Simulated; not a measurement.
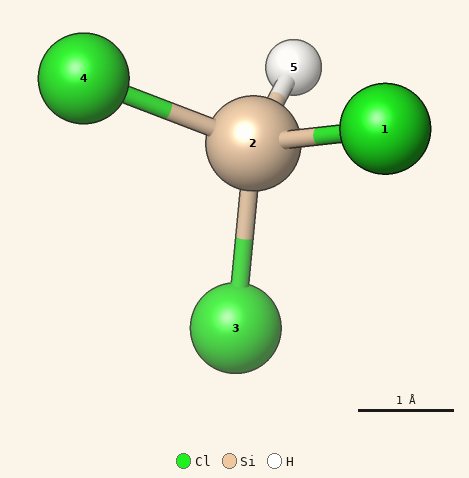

**Figure 1.** The input geometry (ball-and-stick view, seen at a tilt; atoms are numbered from 1 in the order of the input). Bond lengths as drawn: Cl–Si 2.03 Å and H–Si 1.47 Å.

**Run report: SiHCl$_{3}$, geometry relaxation**

The run: geometry relaxation of SiHCl$_{3}$, SMILES Cl[SiH](Cl)Cl. Method and program: MP2/6-31G*, RHF.

The geometry comes from this level: PBE0-D4/def2-TZVP. Figures and captions count atoms from 1; the log counts them from 0 in places.

Input
```yaml
crystal:
  periodic: [false, false, false]
  atoms:
    - {symbol: Cl, position_ang: [1.690930, -0.571430, 0.891880]}
    - {symbol: Si, position_ang: [-0.081300, -0.012690, 0.075440]}
    - {symbol: Cl, position_ang: [0.017700, 1.933700, -0.491290]}
    - {symbol: Cl, position_ang: [-0.476020, -1.170520, -1.544190]}
    - {symbol: H, position_ang: [-1.151310, -0.179060, 1.068150]}
basis:
  gaussian: {orbitals: "6-31G*"}
correlation: {method: mp2}
output: {orbitals: {seedname: orbitals}}
relax: {f_tol: 0.002}
```

Hardware: 1 thread of Arm Neoverse V1, 24 GiB of memory available, shared host.

Launched with:
```bash
dft run input.yaml --threads 1 --pin off --max-ram 3480MiB --events-out events.jsonl --progress --plain --runs-dir runs
```

Log
```
The last accepted step is kept in runs//last_step.txt (removed where the run ends without a failure and the disk answers)
Functional definition: HF
  name "HF"
  exchange = exact_x
  correlation = 0
these checks for a lower state are left out or cut short: cluster_reference
780 factors; integrals over basis functions are off by at most 5.1e-4 eV
mean field evaluation 1: about -45389.7332 eV, gradient 2.0e1 eV
mean field evaluation 2: about -45389.7958 eV, gradient 2.0e1 eV
mean field evaluation 4: about -45391.1807 eV, gradient 1.6e0 eV
mean field evaluation 8: about -45391.1975 eV, gradient 3.2e-4 eV
mean field -45391.19754460 eV, -1668.0957425055 hartree, gradient 5.6e-6 eV, S^2 0.000000; 0 other end points of the search recorded, 0 dependent functions left out
20 core orbitals not correlated: weight in the atoms' cores, before any rotation towards them, 1.000 or more for the frozen orbitals, at most 0.000 for the correlated occupied ones
reference -45391.19754460 eV, -1668.0957425055 hartree; 13, 13 occupied and 45, 45 virtual orbitals, 780 factors
second order -12.56707387 eV of doubles, -0.00000000 eV of singles
the calculation of the forces begins
relax step   1: F+E_penalty+E_count = -45403.76461848 eV  Δ(F+E_penalty+E_count) = +0.000e0 eV  max|allowed force component| = 1.170e-1 eV/Å  Δτ_max = 0.0000 Å  (40 SCF iters, accepted)
these checks for a lower state are left out or cut short: starts, cluster_reference, orbital_swaps, neighbouring_geometries, increment
780 factors; integrals over basis functions are off by at most 5.1e-4 eV
mean field evaluation 16: about -45391.1991 eV, gradient 3.2e-1 eV
mean field -45391.19945478 eV, -1668.0958127030 hartree, gradient 9.0e-6 eV, S^2 0.000000; 0 other end points of the search recorded, 0 dependent functions left out
20 core orbitals not correlated: weight in the atoms' cores, before any rotation towards them, 1.000 or more for the frozen orbitals, at most 0.000 for the correlated occupied ones
reference -45391.19945478 eV, -1668.0958127030 hartree; 13, 13 occupied and 45, 45 virtual orbitals, 780 factors
second order -12.56591800 eV of doubles, -0.00000000 eV of singles
the calculation of the forces begins
relax step   2: F+E_penalty+E_count = -45403.76537278 eV  Δ(F+E_penalty+E_count) = -7.543e-4 eV  max|allowed force component| = 3.977e-2 eV/Å  Δτ_max = 0.0099 Å  (41 SCF iters, accepted)
these checks for a lower state are left out or cut short: starts, cluster_reference, orbital_swaps, neighbouring_geometries, increment
780 factors; integrals over basis functions are off by at most 5.1e-4 eV
mean field -45391.19940969 eV, -1668.0958110460 hartree, gradient 4.1e-6 eV, S^2 0.000000; 0 other end points of the search recorded, 0 dependent functions left out
20 core orbitals not correlated: weight in the atoms' cores, before any rotation towards them, 1.000 or more for the frozen orbitals, at most 0.000 for the correlated occupied ones
reference -45391.19940969 eV, -1668.0958110460 hartree; 13, 13 occupied and 45, 45 virtual orbitals, 780 factors
second order -12.56618686 eV of doubles, -0.00000000 eV of singles
the calculation of the forces begins
relax step   3: F+E_penalty+E_count = -45403.76559654 eV  Δ(F+E_penalty+E_count) = -2.238e-4 eV  max|allowed force component| = 1.029e-3 eV/Å  Δτ_max = 0.0038 Å  (31 SCF iters, accepted)
these checks for a lower state are left out or cut short: cluster_reference
780 factors; integrals over basis functions are off by at most 5.1e-4 eV
mean field evaluation 32: about -45391.1994 eV, gradient 4.1e-6 eV
```

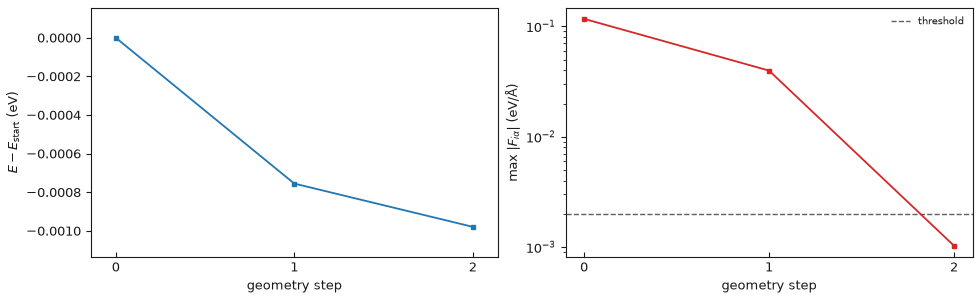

**Figure 2.** Progress of the relaxation, step by step (the first geometry is step 0 here and step 1 in the log). The largest moves after the best rigid fit, 0.006 Å, are those of Cl1, Cl3 and Cl4. By element the largest moves are Cl 0.006 Å, Si 0.002 Å, H 0.001 Å. Among the contacts that change: Cl1–Si2 2.030 → 2.035 Å. The energy falls by 0.001 eV in 2 geometry steps. Largest force component: 0.12 eV/Å at the start, 0.001 eV/Å at the end. (Atoms are counted from 1 in the order of the input.)

```
mean field -45391.19940969 eV, -1668.0958110460 hartree, gradient 4.1e-6 eV, S^2 0.000000; 1 other end points of the search recorded, 0 dependent functions left out
20 core orbitals not correlated: weight in the atoms' cores, before any rotation towards them, 1.000 or more for the frozen orbitals, at most 0.000 for the correlated occupied ones
reference -45391.19940969 eV, -1668.0958110460 hartree; 13, 13 occupied and 45, 45 virtual orbitals, 780 factors
second order -12.56618686 eV of doubles, -0.00000000 eV of singles
the calculation of the forces begins
Total energy: -45403.76559654 eV, -1668.5576098953 hartree
Atom 0 at     1.694315    -0.573585     0.896619 Å, force     0.000535    -0.000056    -0.000130 eV/Å
Atom 1 at    -0.080113    -0.012470     0.074327 Å, force    -0.001029    -0.000174     0.000952 eV/Å
Atom 2 at     0.015771     1.939648    -0.491037 Å, force     0.000307     0.000423    -0.000377 eV/Å
Atom 3 at    -0.479571    -1.174592    -1.547250 Å, force     0.000217    -0.000143    -0.000486 eV/Å
Atom 4 at    -1.150403    -0.179001     1.067331 Å, force    -0.000030    -0.000050     0.000040 eV/Å
Dipole moment:    -0.175167    -0.027261     0.162520 e Å
Checks for a lower state left out: cluster_reference
```

Trajectory as extended XYZ (Å, eV, eV/Å), 3 frames, from step=1 to step=3
```
5
Properties=species:S:1:pos:R:3:forces:R:3 step=1 energy=-45403.76462
Cl    1.6909   -0.5714    0.8919    0.0953  -0.0359   0.0607
Si   -0.0813   -0.0127    0.0754   -0.0457  -0.0073   0.0423
Cl    0.0177    1.9337   -0.4913   -0.0059   0.1170  -0.0236
Cl   -0.4760   -1.1705   -1.5442   -0.0359  -0.0722  -0.0869
H    -1.1513   -0.1791    1.0681   -0.0079  -0.0017   0.0074
5
Properties=species:S:1:pos:R:3:forces:R:3 step=2 energy=-45403.76537
Cl    1.6951   -0.5749    0.9000   -0.0245   0.0141  -0.0293
Si   -0.0781   -0.0121    0.0724   -0.0074  -0.0014   0.0070
Cl    0.0138    1.9426   -0.4900    0.0108  -0.0398   0.0002
Cl   -0.4824   -1.1769   -1.5479    0.0213   0.0267   0.0222
H    -1.1484   -0.1787    1.0654   -0.0001   0.0004   0.0000
5
Properties=species:S:1:pos:R:3:forces:R:3 step=3 energy=-45403.76560
Cl    1.6943   -0.5736    0.8966    0.0005  -0.0001  -0.0001
Si   -0.0801   -0.0125    0.0743   -0.0010  -0.0002   0.0010
Cl    0.0158    1.9396   -0.4910    0.0003   0.0004  -0.0004
Cl   -0.4796   -1.1746   -1.5473    0.0002  -0.0001  -0.0005
H    -1.1504   -0.1790    1.0673    0.0000  -0.0001   0.0000
```

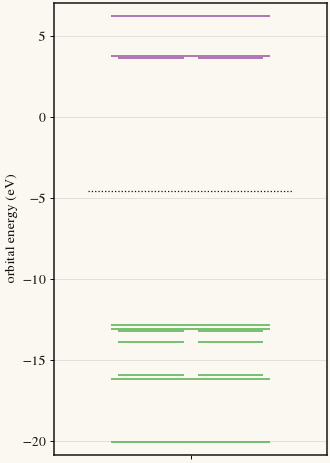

**Figure 3.** Orbital energies near the frontier (SCF reference); the dotted line parts filled from empty levels, and levels within 0.02 eV of each other stand side by side. Highest filled −12.83 eV, lowest empty 3.62 eV, 16.45 eV apart.

Summary

```json
{"quantity": "outcome", "value": "converged"}
{"quantity": "total energy", "value": "−1668.557610 hartree"}
{"quantity": "SCF energy", "value": "−1668.095811 hartree"}
{"quantity": "MP2 energy", "value": "−1668.557610 hartree"}
{"quantity": "correlation energy", "value": "−0.461799 hartree"}
{"quantity": "basis functions", "value": "78"}
{"quantity": "largest force", "value": "0.001 eV/Å"}
{"quantity": "SCF solution under orbital rotations", "value": "stable"}
{"quantity": "HOMO of the SCF reference", "value": "−12.83 eV"}
{"quantity": "LUMO of the SCF reference", "value": "3.62 eV"}
{"quantity": "wall time", "value": "11 s"}
{"quantity": "peak memory", "value": "0.17 GiB"}
```
